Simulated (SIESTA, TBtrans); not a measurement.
# Transport through 17 atomic layers of ZnS(001), S-terminated, between Pt(100) leads (relaxed at zero bias, lead layers held), part 3 of 3

A study of how the conductance of 17 atomic layers of ZnS(001), S-terminated, between Pt(100) leads (relaxed at zero bias, lead layers held) changes with the level of theory. The current runs along the third cell vector; the first and last atoms are layers of the leads.

SIESTA 5.4.2 and TBtrans 5.4.2; PBE, numerical atomic orbitals (DZP), PseudoDojo norm-conserving files converted to PSML; other levels are named step by step (the session's first sound run).

So far, conductance (G₀): step 5 (T(E) at 0 V, case PBE, DZP, periodic) 2.3e-4. Also open channels of the lead: step 5 4.12.

## 6. Self-consistent junction, 0 V, case basis SZP

This step: PBE, numerical atomic orbitals (SZP), PseudoDojo norm-conserving files converted to PSML; periodic run of the junction (SIESTA 5.4.2).

Changed here: basis SZP. A smaller basis is cheaper as a rule and a larger one more complete; the conductance shows what that is worth. The electrode was run again at this level first.

DEV.fdf

```
SystemLabel DEV
NumberOfAtoms 43
NumberOfSpecies 3
%block ChemicalSpeciesLabel
  1 78 Pt
  2 16 S
  3 30 Zn
%endblock ChemicalSpeciesLabel
LatticeConstant 1.0 Ang
%block LatticeVectors
  3.970000 0.000000 0.000000
  0.000000 3.970000 0.000000
  0.000000 0.000000 48.034636
%endblock LatticeVectors
AtomicCoordinatesFormat Ang
%block AtomicCoordinatesAndAtomicSpecies
  0.000000 0.000000 0.992500 1
  1.985000 1.985000 0.992500 1
  1.985000 0.000000 2.977500 1
  0.000000 1.985000 2.977500 1
  0.000000 0.000000 4.962500 1
  1.985000 1.985000 4.962500 1
  1.985000 0.000000 6.947500 1
  0.000000 1.985000 6.947500 1
  -0.000000 -0.000000 8.952429 1
  1.985000 1.985000 8.867203 1
  1.985000 0.000000 10.835902 1
  0.000000 1.985000 11.035733 1
  -0.000000 0.000000 12.463396 2
  1.985000 0.000000 13.781678 3
  1.985000 1.985000 15.090174 2
  -0.000000 1.985000 16.407995 3
  0.000000 -0.000000 17.726290 2
  1.985000 0.000000 19.050781 3
  1.985000 1.985000 20.374612 2
  0.000000 1.985000 21.699859 3
  0.000000 0.000000 23.025278 2
  1.985000 -0.000000 24.350899 3
  1.985000 1.985000 25.676175 2
  0.000000 1.985000 26.999702 3
  -0.000000 0.000000 28.323384 2
  1.985000 0.000000 29.641461 3
  1.985000 1.985000 30.959015 2
  0.000000 1.985000 32.267295 3
  0.000000 0.000000 33.589055 2
  1.985000 -0.000000 35.015544 1
  0.000000 1.985000 35.214222 1
  -0.000000 0.000000 37.102515 1
  1.985000 1.985000 37.188500 1
  1.985000 0.000000 39.120196 1
  0.000000 1.985000 39.108675 1
  0.000000 0.000000 41.087136 1
  1.985000 1.985000 41.087136 1
  1.985000 0.000000 43.072136 1
  0.000000 1.985000 43.072136 1
  0.000000 0.000000 45.057136 1
  1.985000 1.985000 45.057136 1
  1.985000 0.000000 47.042136 1
  0.000000 1.985000 47.042136 1
%endblock AtomicCoordinatesAndAtomicSpecies
XC.Functional GGA
XC.Authors PBE
PAO.BasisSize SZP
PAO.EnergyShift 0.01 Ry
PAO.SplitNorm 0.15
Mesh.Cutoff 300 Ry
ElectronicTemperature 300 K
Spin non-polarized
MaxSCFIterations 200
SCF.MustConverge true
SCF.DM.Tolerance 0.0001
SCF.H.Tolerance 0.001 eV
SCF.Mixer.Method Pulay
SCF.Mixer.Weight 0.05
SCF.Mixer.History 10
WriteMullikenPop 1
%block kgrid.MonkhorstPack
  8 0 0 0.0
  0 8 0 0.0
  0 0 2 0.0
%endblock kgrid.MonkhorstPack
%block TS.Elecs
  Left
  Right
%endblock TS.Elecs
%block TS.Elec.Left
  HS ELEC.TSHS
  DM-init bulk
  chemical-potential Left
  semi-inf-direction -A3
  electrode-position 1
  bulk true
  Eta 0.0001 eV
  Out-of-core true
  tbt.Out-of-core false
%endblock TS.Elec.Left
%block TS.Elec.Right
  HS ELEC.TSHS
  DM-init bulk
  chemical-potential Right
  semi-inf-direction +A3
  electrode-position end -1
  bulk true
  Eta 0.0001 eV
  Out-of-core true
  tbt.Out-of-core false
%endblock TS.Elec.Right
%block TS.ChemPots
  Left
  Right
%endblock TS.ChemPots
%block TS.ChemPot.Left
  mu V/2
  contour.eq
    begin
      C-Left
      T-Left
    end
%endblock TS.ChemPot.Left
%block TS.Contour.C-Left
  part circle
  from -150.0 eV + V/2 to -10 kT + V/2
  points 40
  method g-legendre
%endblock TS.Contour.C-Left
%block TS.Contour.T-Left
  part tail
  from prev to inf
  points 10
  method g-fermi
%endblock TS.Contour.T-Left
%block TS.ChemPot.Right
  mu -V/2
  contour.eq
    begin
      C-Right
      T-Right
    end
%endblock TS.ChemPot.Right
%block TS.Contour.C-Right
  part circle
  from -150.0 eV - V/2 to -10 kT - V/2
  points 40
  method g-legendre
%endblock TS.Contour.C-Right
%block TS.Contour.T-Right
  part tail
  from prev to inf
  points 10
  method g-fermi
%endblock TS.Contour.T-Right
TS.Elecs.Neglect.Principal true
TS.Contours.Eq.Pole 2.5 eV
%block TS.Contours.nEq
  neq
%endblock TS.Contours.nEq
%block TS.Contour.nEq.neq
  part line
  from -|V|/2 - 5 kT to |V|/2 + 5 kT
  delta 0.02 eV
  method mid-rule
%endblock TS.Contour.nEq.neq
Diag.ParallelOverK true
SaveElectrostaticPotential true
DM.UseSaveDM true
SolutionMethod diagon
TS.HS.Save true
```

Run with:

```sh
$ OMP_NUM_THREADS=1 mpirun -n 4 siesta DEV.fdf > szp.scf0.out
```

Output:

```text
[...]
initatomlists: Number of atoms, orbitals, and projectors:     43   523  1138
siesta: k-grid: Number of k-points = 77
Attempting to read DM from file... Failed...
InitMesh: MESH = 48 x 48 x 512 = 1179648
[...]
iscf     Eharris(eV)        E_KS(eV)     FreeEng(eV)     dDmax    Ef(eV) dHmax(eV)
[...]
scf:   37  -140551.671893  -140551.671895  -140551.785583  0.000024 -1.734164  0.001429
   scf:   38  -140551.671894  -140551.671894  -140551.785583  0.000008 -1.734210  0.001071
   scf:   39  -140551.671895  -140551.671895  -140551.785583  0.000007 -1.734193  0.001138
   scf:   40  -140551.671895  -140551.671895  -140551.785583  0.000008 -1.734207  0.000911
[...]
SCF Convergence by DM+H criterion
max |DM_out - DM_in|         :     0.0000079370
max |H_out - H_in|      (eV) :     0.0009111500
SCF cycle converged after 40 iterations
siesta:         Total = -140551.671895
siesta:         Fermi =      -1.734207
Job completed
```

Wall time 15 min (4 MPI ranks of Arm Neoverse N1, shared host); peak memory 1.3 GiB.

Numbers from this step:

```yaml
free_energy: -140551.7856 eV
fermi_energy: -1.734 eV
orbitals: 523
lead_step: -0.01721 eV
```

Counted from each run's Fermi level, the end layer's on-site energies lie 0.017 eV from those of the bulk electrode, a small step on average. The largest force on an atom between the electrode layers is 0.54 eV/Å.

## 7. Transmission at zero bias, case basis SZP

This step: PBE, numerical atomic orbitals (SZP), PseudoDojo norm-conserving files converted to PSML; Hamiltonian of the periodic cell between leads' self-energies (TBtrans 5.4.2).

TBT.fdf

```
TS.Voltage 0 eV
TBT.HS DEV.TSHS
%block TBT.k
  14 0 0 0.0
  0 14 0 0.0
  0 0 1 0.0
%endblock TBT.k
%block TBT.Contour.line
  from -1.02 eV to 1.02 eV
  delta 0.04 eV
  method mid-rule
%endblock TBT.Contour.line
TBT.T.Bulk true
TBT.DOS.Gf true
TBT.T.Eig 0
TBT.Elecs.Eta 0.0001 eV
%include DEV.fdf
```

Run with:

```sh
$ OMP_NUM_THREADS=1 mpirun -n 4 tbtrans TBT.fdf > szp.tbt0.out
```

Output:

```text
[set-up: chosen lines alone; mixer, timer, moment and ruler lines and repeats of a warning are left out throughout]
                           *  WELCOME TO TBtrans  *
reinit: Reading from file TBT.fdf
reinit: System Label: DEV
tbt: Number of transport k-points = 100
tbt: Electronic temperature (reference)             =  300.0000 K
tbt: No applied bias
tbt:           >> Electrodes <<
tbt: >> Left
tbt:   Chemical shift                               =    0.000000 eV
tbt:   Electronic temperature                       =  300.000000 K
[...]
tbt:   Electronic temperature                       =  300.000000 K
tbt:   Electrode self-energy imaginary Eta          =  0.1000E-03 eV
ts:              >> TBtrans contour <<
 Left principal cell is perfect!
 Right principal cell is perfect!
Region (27): [A]-device
  [ 9 -- 35 ]
  [ 1 -- 8 ]
  [ 9 -- 14 ]
  [ 36 -- 43 ]
  [ 29 -- 35 ]
Region (6): [TRI] device region
tbt: [memory] sum of electrode and sparse: 7.761 MB
tbt: Estimated file size of DEV.TBT.nc: 10.243 MB
[...]
Currents (ensure entire Fermi function window):
Left -> Right, V [V] / I [A]:  0.00000     V /  0.00000     A
Left -> Right, V [V] / P [W]:  0.00000     V /  0.00000     W
```

Elapsed: 4.5 min, on 4 MPI ranks; peak memory 0.2 GiB.

This step gave:

```
transmission at the Fermi level : 2.68e-7
open channels of the lead       : 4.175
conductance                     : 2.88e-7 G₀
conductance per area            : 1.42e8 S/m²
```

One spin. Table of transmission by energy, zero at the Fermi level:

```csv
energy (eV),transmission
-1.000,8.7e-7
-0.840,4.5e-7
-0.680,3.0e-7
-0.520,2.2e-7
-0.400,2.0e-7
-0.240,2.4e-7
-0.160,3.3e-7
-0.080,2.7e-7
0.000,2.7e-7
0.080,4.1e-7
0.120,6.6e-7
0.240,4.6e-7
0.400,2.3e-7
0.520,3.5e-7
0.680,3.6e-7
0.840,4.9e-7
1.000,7.6e-7
```

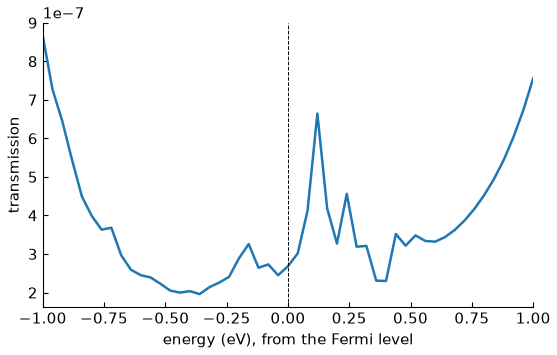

Transmission, plotted against energy.

The conductance is 2.9e-7 G0, 0.0013 times that of the case PBE, DZP, periodic. Per area that is a resistance of 7055 Ω µm².

## 8. The ladder of levels

This step: transmission of one junction over levels of basis, functional and code, with cost (SIESTA post-processed).

The levels are set side by side. They share one geometry, unless a row names other leads, so they differ by the settings that each row names.

Times from shared hosts. Ladder, by row:

```csv
level,program,"T at E_F, sum over listed spins",conductance (G0),r.m.s. of T(E) from the first row,"core-minutes, all zero-bias steps"
"PBE, DZP, periodic",TBtrans,2.17e-4,2.28e-4,0,206.2
basis SZP,TBtrans,2.68e-7,2.88e-7,0.01093,81.04
```

1e-10 stands for smaller values and for energies where a level's lead has no channel. Table of transmission by energy, zero at the Fermi level:

```csv
energy (eV),"PBE, DZP, periodic",basis SZP
-1.000,4.2e-5,8.7e-7
-0.840,4.2e-5,4.5e-7
-0.680,4.4e-5,3.0e-7
-0.520,5.1e-5,2.2e-7
-0.400,6.1e-5,2.0e-7
-0.240,8.6e-5,2.4e-7
-0.080,1.5e-4,2.7e-7
0.000,2.2e-4,2.7e-7
0.080,3.6e-4,4.1e-7
0.240,0.00243,4.6e-7
0.400,0.00257,2.3e-7
0.520,0.00688,3.5e-7
0.680,0.0188,3.6e-7
0.720,0.0232,3.9e-7
0.840,0.0208,4.9e-7
0.920,0.0323,6.0e-7
1.000,0.0280,7.6e-7
```

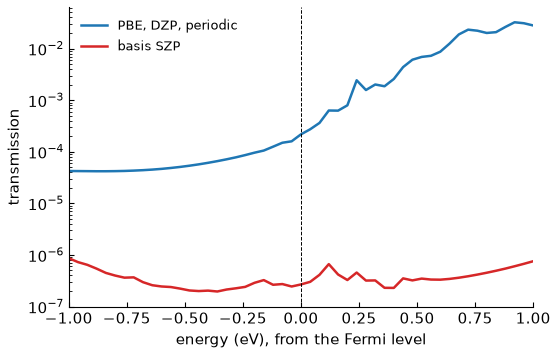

Transmission, plotted against energy.

## 9. Outcome

| Item | Value |
| --- | --- |
| conductance, PBE, DZP, periodic | 2.3e-4 G₀ |
| conductance, basis SZP | 2.9e-7 G₀ |
| largest force component left on a free atom in the relaxation shown, at its settings | 0.0753 eV/Å |

In words: The conductance is 2.3e-4 G0 by PBE, DZP, periodic and spans 2.9e-7 (basis SZP) to 2.3e-4 G0 (PBE, DZP, periodic) over the 2 levels of the ladder counted here; side tests aren't counted. So the choice decides the result. In the case PBE, DZP, periodic the junction passes 0.0056 % of what the lead's channels allow, which is tunnelling. Among rungs that give a conductance the cost spans 81 to 206 core-minutes on shared hosts, where costs within about 30 % count as alike and the number of cycles enters too; no other level comes within 10 % of the conductance by PBE, DZP, periodic. In the case basis SZP T(E) doesn't run one way near the Fermi level; it lies from 2.4e-7 to 4.1e-7 within 0.08 eV. The transverse mesh and the energy step were not refined, so the conductance is not shown to be converged. The barrier is strained to the lead's lattice, with one termination and registry; semilocal functionals give it too small a gap. Spin-orbit coupling is left out. Of the session's 8 records, 1 is not shown: repeated electrode runs and relaxations, cycles of the same form as earlier ones, some side tests of settings, or summaries that rest on unsound runs.

[Logs are printed without paths, hosts, clocks, repeated set-up lines and the standing remarks that a program may print on its own settings, such as how far it seeks lower states.]

[Hosts, paths, dates, database ids (printed as entryN), source tags and the programs' standing remarks are cut or masked in the printed files.]

[The hand estimate by Mott's formula is printed only where it lies within 25 % of the full integral.]
